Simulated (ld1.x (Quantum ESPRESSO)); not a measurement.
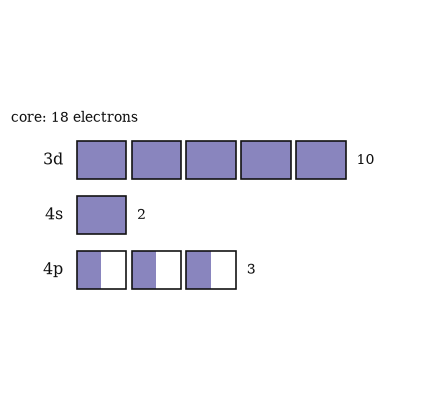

Fig. 1: The valence shells of the reference configuration: a box for each of the 2l + 1 orbitals, shaded by the share of the shell that is filled, with the electron count at the right.

## As: pseudopotential generation (part 1 of 2)

Arsenic (As, Z = 33), core [Ar], reference valence 3d10 4s2 4p3, valence charge 15. Computed at this level: TM potential, PBE, scalar-relativistic, made with ld1.x (Quantum ESPRESSO) 7.5.

### Input
```
 &input
   title='As', zed=33., rel=1, dft='PBE', iswitch=3,
   config='[Ar] 3d10 4s2 4p3',
   nld=3, rlderiv=1.95, eminld=-5.0, emaxld=5.0, deld=0.02
 /
 &inputp
   pseudotype=2, tm=.true., lloc=2,
   nlcc=.false.,
   file_pseudopw='As.UPF', file_wfcaegen='ae.wfc', file_wfcncgen='nc.wfc', file_beta='beta', file_chi='chi'
 /
3
4S  1  0   2.00   0.00  1.60  1.60  0.0
4P  2  1   3.00   0.00  1.80  1.80  0.0
3D  3  2  10.00   0.00  0.50  0.50  0.0
 &test
   configts(1)='3d10 4s2 4p3'
 /
```

### Input of the test run
```
 &input
   title='As', zed=33., rel=1, dft='PBE', iswitch=2,
   config='[Ar] 3d10 4s2 4p3'
 /
 &test
   file_pseudo='As.UPF', nconf=8,
   configts(1)='3d10 4s2 4p3',
   configts(2)='3d10 4s2 4p2',
   configts(3)='3d10 4s2 4p1',
   configts(4)='3d10 4s2 4p0',
   configts(5)='3d10 4s2 4p3.3',
   configts(6)='3d10 4s1 4p0',
   configts(7)='3d10 4s0 4p5',
   configts(8)='3d9 4s2 4p3'
 /
```

Hardware: 1 CPU thread, shared host.

Launched with:
```bash
ld1.x < As.in > As.out
```

### Output
```
     Program LD1 v.7.5
     --------------------------- All-electron run ----------------------------

     As
     scalar relativistic calculation

     atomic number is 33.00
     dft =PBE   lsd =0 sic =0 latt =0  beta=0.20 tr2=1.0E-14
     Exchange-correlation= PBE
                           (   1   4   3   4   0   0   0)
     mesh =1209 r(mesh) =  99.83237 a.u. xmin = -7.00 dx = 0.01250
     1 Ry =  13.60569312 eV, c = 137.03599908

     n l     nl                  e(Ry)          e(Ha)          e(eV)
     1 0     1S 1( 2.00)      -861.3695      -430.6848    -11719.5295
     2 0     2S 1( 2.00)      -109.2749       -54.6374     -1486.7602
     2 1     2P 1( 6.00)       -95.8167       -47.9084     -1303.6530
     3 0     3S 1( 2.00)       -13.9872        -6.9936      -190.3057
     3 1     3P 1( 6.00)        -9.8251        -4.9126      -133.6776
     3 2     3D 1(10.00)        -2.9874        -1.4937       -40.6457
     4 0     4S 1( 2.00)        -1.0653        -0.5326       -14.4939
     4 1     4P 1( 3.00)        -0.3818        -0.1909        -5.1949

     final scf error:  5.2E-15 reached in  40 iterations

     Etot =   -4521.616832 Ry,   -2260.808416 Ha,  -61519.731037 eV

     Ekin =    4608.673546 Ry,    2304.336773 Ha,   62704.197967 eV
     Encl =  -10898.739009 Ry,   -5449.369505 Ha, -148284.898385 eV
     Eh   =    1935.664236 Ry,     967.832118 Ha,   26336.053587 eV
     Exc  =    -167.215605 Ry,     -83.607802 Ha,   -2275.084206 eV

     normalization and overlap integrals

     s(1S/1S) =  1.000000  <r> =   0.0455  <r2> =    0.0028  r(max) =   0.0296
     s(2S/2S) =  1.000000  <r> =   0.2028  <r2> =    0.0485  r(max) =   0.1701
     s(2P/2P) =  1.000000  <r> =   0.1772  <r2> =    0.0385  r(max) =   0.1358
     s(3S/3S) =  1.000000  <r> =   0.5983  <r2> =    0.4125  r(max) =   0.5239
     s(3P/3P) =  1.000000  <r> =   0.6172  <r2> =    0.4477  r(max) =   0.5239
     s(3D/3D) =  1.000000  <r> =   0.6783  <r2> =    0.5823  r(max) =   0.4740
     s(4S/4S) =  1.000000  <r> =   1.9394  <r2> =    4.3371  r(max) =   1.6136
     s(4P/4P) =  1.000000  <r> =   2.5548  <r2> =    7.7624  r(max) =   1.9957

     ------------------------ End of All-electron run ------------------------

     --------------------- Generating NC pseudopotential ---------------------

      Generating local pot.: lloc=2, matching radius rcloc =   0.5000

      Wfc   4S  rcut= 1.614  Using Troullier-Martins method

      Wfc   4P  rcut= 1.783  Using Troullier-Martins method

     ------------------- End of pseudopotential generation -------------------

     --------------------------- All-electron run ----------------------------

     As
     scalar relativistic calculation

     atomic number is 33.00
     dft =PBE   lsd =0 sic =0 latt =0  beta=0.20 tr2=1.0E-14
     Exchange-correlation= PBE
                           (   1   4   3   4   0   0   0)
     mesh =1209 r(mesh) =  99.83237 a.u. xmin = -7.00 dx = 0.01250
     1 Ry =  13.60569312 eV, c = 137.03599908

     n l     nl                  e(Ry)          e(Ha)          e(eV)
     1 0     1S 1( 2.00)      -861.3695      -430.6848    -11719.5295
     2 0     2S 1( 2.00)      -109.2749       -54.6374     -1486.7602
     2 1     2P 1( 6.00)       -95.8167       -47.9084     -1303.6530
     3 0     3S 1( 2.00)       -13.9872        -6.9936      -190.3057
     3 1     3P 1( 6.00)        -9.8251        -4.9126      -133.6776
     3 2     3D 1(10.00)        -2.9874        -1.4937       -40.6457
     4 0     4S 1( 2.00)        -1.0653        -0.5326       -14.4939
     4 1     4P 1( 3.00)        -0.3818        -0.1909        -5.1949

     final scf error:  5.2E-15 reached in  40 iterations

     Etot =   -4521.616832 Ry,   -2260.808416 Ha,  -61519.731037 eV

     Ekin =    4608.673546 Ry,    2304.336773 Ha,   62704.197967 eV
     Encl =  -10898.739009 Ry,   -5449.369505 Ha, -148284.898385 eV
     Eh   =    1935.664236 Ry,     967.832118 Ha,   26336.053587 eV
     Exc  =    -167.215605 Ry,     -83.607802 Ha,   -2275.084206 eV

     normalization and overlap integrals

     s(1S/1S) =  1.000000  <r> =   0.0455  <r2> =    0.0028  r(max) =   0.0296
     s(2S/2S) =  1.000000  <r> =   0.2028  <r2> =    0.0485  r(max) =   0.1701
     s(2P/2P) =  1.000000  <r> =   0.1772  <r2> =    0.0385  r(max) =   0.1358
     s(3S/3S) =  1.000000  <r> =   0.5983  <r2> =    0.4125  r(max) =   0.5239
     s(3P/3P) =  1.000000  <r> =   0.6172  <r2> =    0.4477  r(max) =   0.5239
     s(3D/3D) =  1.000000  <r> =   0.6783  <r2> =    0.5823  r(max) =   0.4740
     s(4S/4S) =  1.000000  <r> =   1.9394  <r2> =    4.3371  r(max) =   1.6136
     s(4P/4P) =  1.000000  <r> =   2.5548  <r2> =    7.7624  r(max) =   1.9957

     ------------------------ End of All-electron run ------------------------

     Computing logarithmic derivative in   1.95866
     Computing logarithmic derivative in   1.95866
     Computing the partial wave expansion
     R is outside the sphere for l=    0 j= 0.00
     R is outside the sphere for l=    1 j= 0.00
       no projector for channel:   2

     ---------------------- Testing the pseudopotential ----------------------

     As
     scalar relativistic calculation

     atomic number is 33.00   valence charge is 15.00
     dft =PBE   lsd =0 sic =0 latt =0  beta=0.20 tr2=1.0E-14
     mesh =1209 r(mesh) =  99.83237 xmin = -7.00 dx = 0.01250

     n l     nl             e AE (Ry)        e PS (Ry)    De AE-PS (Ry)
     3 2     3D   1(10.00)       -2.98741       -2.98646       -0.00094
     1 0     4S   1( 2.00)       -1.06528       -1.06529        0.00001
     2 1     4P   1( 3.00)       -0.38182       -0.38182       -0.00000

     eps = 3.7E-15  iter = 28

     Etot =   -4521.616832 Ry,   -2260.808416 Ha,  -61519.731037 eV
     Etotps =  -222.108614 Ry,    -111.054307 Ha,   -3021.941642 eV

     Ekin =     335.886304 Ry,     167.943152 Ha,    4569.965970 eV
     Encl =    -732.779568 Ry,    -366.389784 Ha,   -9969.973934 eV
     Ehrt =     196.683741 Ry,      98.341870 Ha,    2676.018617 eV
     Ecxc =     -25.652775 Ry,     -12.826388 Ha,    -349.023791 eV
     Epseu=       3.753686 Ry,       1.876843 Ha,      51.071495 eV

     ---------------------- End of pseudopotential test ----------------------
```

### Output of the test run (extracts)
```
     ---------------------- Testing the pseudopotential ----------------------

     As
     scalar relativistic calculation

     atomic number is 33.00   valence charge is 15.00
     dft =PBE   lsd =0 sic =0 latt =0  beta=0.20 tr2=1.0E-14
     mesh =1209 r(mesh) =  99.83237 xmin = -7.00 dx = 0.01250

     n l     nl             e AE (Ry)        e PS (Ry)    De AE-PS (Ry)
     3 2     3D   1(10.00)       -2.98741       -2.98646       -0.00094
     1 0     4S   1( 2.00)       -1.06528       -1.06529        0.00001
     2 1     4P   1( 3.00)       -0.38182       -0.38182       -0.00000

     eps = 4.2E-15  iter = 32

     Etot =   -4521.616832 Ry,   -2260.808416 Ha,  -61519.731037 eV
     Etotps =  -222.108614 Ry,    -111.054307 Ha,   -3021.941642 eV

     Ekin =     335.886304 Ry,     167.943152 Ha,    4569.965970 eV
     Encl =    -732.779568 Ry,    -366.389784 Ha,   -9969.973934 eV
     Ehrt =     196.683741 Ry,      98.341870 Ha,    2676.018617 eV
     Ecxc =     -25.652775 Ry,     -12.826388 Ha,    -349.023791 eV
     Epseu=       3.753686 Ry,       1.876843 Ha,      51.071495 eV

     ---------------------- End of pseudopotential test ----------------------

     ---------------------- Testing the pseudopotential ----------------------

     As
     scalar relativistic calculation

     atomic number is 33.00   valence charge is 15.00
     dft =PBE   lsd =0 sic =0 latt =0  beta=0.20 tr2=1.0E-14
     mesh =1209 r(mesh) =  99.83237 xmin = -7.00 dx = 0.01250

     n l     nl             e AE (Ry)        e PS (Ry)    De AE-PS (Ry)
     3 2     3D   1(10.00)       -3.70427       -3.69901       -0.00525  !
     1 0     4S   1( 2.00)       -1.71657       -1.71620       -0.00036
     2 1     4P   1( 2.00)       -0.98044       -0.98030       -0.00013

     eps = 1.4E-16  iter = 31

     Etot =   -4520.944389 Ry,   -2260.472195 Ha,  -61510.581986 eV
     Etotps =  -221.436146 Ry,    -110.718073 Ha,   -3012.792245 eV
     dEtot_ae =       0.672443 Ry
     dEtot_ps =       0.672468 Ry,   Delta E=      -0.000026 Ry

     Ekin =     335.624096 Ry,     167.812048 Ha,    4566.398451 eV
     Encl =    -722.193730 Ry,    -361.096865 Ha,   -9825.946272 eV
     Ehrt =     186.612284 Ry,      93.306142 Ha,    2538.989473 eV
     Ecxc =     -25.147664 Ry,     -12.573832 Ha,    -342.151399 eV
     Epseu=       3.668869 Ry,       1.834434 Ha,      49.917503 eV

     ---------------------- End of pseudopotential test ----------------------

     ---------------------- Testing the pseudopotential ----------------------

     As
     scalar relativistic calculation

     atomic number is 33.00   valence charge is 15.00
     dft =PBE   lsd =0 sic =0 latt =0  beta=0.20 tr2=1.0E-14
     mesh =1209 r(mesh) =  99.83237 xmin = -7.00 dx = 0.01250

     n l     nl             e AE (Ry)        e PS (Ry)    De AE-PS (Ry)
     3 2     3D   1(10.00)       -4.55237       -4.54056       -0.01182  !
     1 0     4S   1( 2.00)       -2.45831       -2.45750       -0.00081
     2 1     4P   1( 1.00)       -1.66610       -1.66612        0.00002

     eps = 8.7E-15  iter = 22

     Etot =   -4519.627442 Ry,   -2259.813721 Ha,  -61492.664003 eV
     Etotps =  -220.119107 Ry,    -110.059553 Ha,   -2994.873019 eV
     dEtot_ae =       1.989390 Ry
     dEtot_ps =       1.989507 Ry,   Delta E=      -0.000117 Ry

     Ekin =     335.339822 Ry,     167.669911 Ha,    4562.530716 eV
     Encl =    -709.798891 Ry,    -354.899445 Ha,   -9657.305885 eV
     Ehrt =     175.509513 Ry,      87.754757 Ha,    2387.928577 eV
     Ecxc =     -24.565342 Ry,     -12.282671 Ha,    -334.228508 eV
     Epseu=       3.395790 Ry,       1.697895 Ha,      46.202082 eV

     ---------------------- End of pseudopotential test ----------------------

     ---------------------- Testing the pseudopotential ----------------------

     As
     scalar relativistic calculation

     atomic number is 33.00   valence charge is 15.00
     dft =PBE   lsd =0 sic =0 latt =0  beta=0.20 tr2=1.0E-14
     mesh =1209 r(mesh) =  99.83237 xmin = -7.00 dx = 0.01250

     n l     nl             e AE (Ry)        e PS (Ry)    De AE-PS (Ry)
     3 2     3D   1(10.00)       -5.50623       -5.48724       -0.01899  !
     1 0     4S   1( 2.00)       -3.26556       -3.26419       -0.00137
     2 1     4P   1( 0.00)       -2.41608       -2.41608        0.00000

     eps = 1.0E-15  iter = 24

     Etot =   -4517.591313 Ry,   -2258.795657 Ha,  -61464.961066 eV
     Etotps =  -218.082293 Ry,    -109.041147 Ha,   -2967.160756 eV
     dEtot_ae =       4.025519 Ry
     dEtot_ps =       4.026321 Ry,   Delta E=      -0.000802 Ry

     Ekin =     335.130196 Ry,     167.565098 Ha,    4559.678597 eV
     Encl =    -695.986545 Ry,    -347.993272 Ha,   -9469.379343 eV
     Ehrt =     163.864219 Ry,      81.932109 Ha,    2229.486274 eV
     Ecxc =     -23.946712 Ry,     -11.973356 Ha,    -325.811614 eV
     Epseu=       2.856549 Ry,       1.428275 Ha,      38.865330 eV

     ---------------------- End of pseudopotential test ----------------------

     ---------------------- Testing the pseudopotential ----------------------

     As
     scalar relativistic calculation

     atomic number is 33.00   valence charge is 15.00
     dft =PBE   lsd =0 sic =0 latt =0  beta=0.20 tr2=1.0E-14
     mesh =1209 r(mesh) =  99.83237 xmin = -7.00 dx = 0.01250

     n l     nl             e AE (Ry)        e PS (Ry)    De AE-PS (Ry)
     3 2     3D   1(10.00)       -2.80484       -2.80463       -0.00022
     1 0     4S   1( 2.00)       -0.89417       -0.89424        0.00008
     2 1     4P   1( 3.30)       -0.22500       -0.22503        0.00003

     eps = 9.6E-15  iter = 31

     Etot =   -4521.707525 Ry,   -2260.853762 Ha,  -61520.964971 eV
     Etotps =  -222.199324 Ry,    -111.099662 Ha,   -3023.175821 eV
     dEtot_ae =      -0.090693 Ry
     dEtot_ps =      -0.090710 Ry,   Delta E=       0.000018 Ry

     Ekin =     335.946576 Ry,     167.973288 Ha,    4570.786018 eV
     Encl =    -735.496276 Ry,    -367.748138 Ha,  -10006.936626 eV
     Ehrt =     199.377030 Ry,      99.688515 Ha,    2712.662681 eV
     Ecxc =     -25.780341 Ry,     -12.890170 Ha,    -350.759408 eV
     Epseu=       3.753687 Ry,       1.876844 Ha,      51.071514 eV

     ---------------------- End of pseudopotential test ----------------------

     ---------------------- Testing the pseudopotential ----------------------

     As
     scalar relativistic calculation

     atomic number is 33.00   valence charge is 15.00
     dft =PBE   lsd =0 sic =0 latt =0  beta=0.20 tr2=1.0E-14
     mesh =1209 r(mesh) =  99.83237 xmin = -7.00 dx = 0.01250

     n l     nl             e AE (Ry)        e PS (Ry)    De AE-PS (Ry)
     3 2     3D   1(10.00)       -6.65894       -6.62220       -0.03674  !
     1 0     4S   1( 1.00)       -4.18762       -4.17728       -0.01034  !
     2 1     4P   1( 0.00)       -3.27438       -3.62076        0.34638  !

     eps = 4.7E-15  iter = 26

     Etot =   -4513.868824 Ry,   -2256.934412 Ha,  -61414.314022 eV
     Etotps =  -214.364329 Ry,    -107.182164 Ha,   -2916.575272 eV
     dEtot_ae =       7.748008 Ry
     dEtot_ps =       7.744285 Ry,   Delta E=       0.003722 Ry

     Ekin =     336.106194 Ry,     168.053097 Ha,    4572.957733 eV
     Encl =    -679.679309 Ry,    -339.839655 Ha,   -9247.508106 eV
     Ehrt =     150.921929 Ry,      75.460964 Ha,    2053.397450 eV
     Ecxc =     -23.231868 Ry,     -11.615934 Ha,    -316.085662 eV
     Epseu=       1.518726 Ry,       0.759363 Ha,      20.663314 eV
```

(Continued in part 2.) Outcome of the run: generated, with a ghost state; 3d isn't converged at 400 Ry in the Bessel test.

Run time: the calculation behind this took 1.4 s of wall time on one thread (processor not recorded).
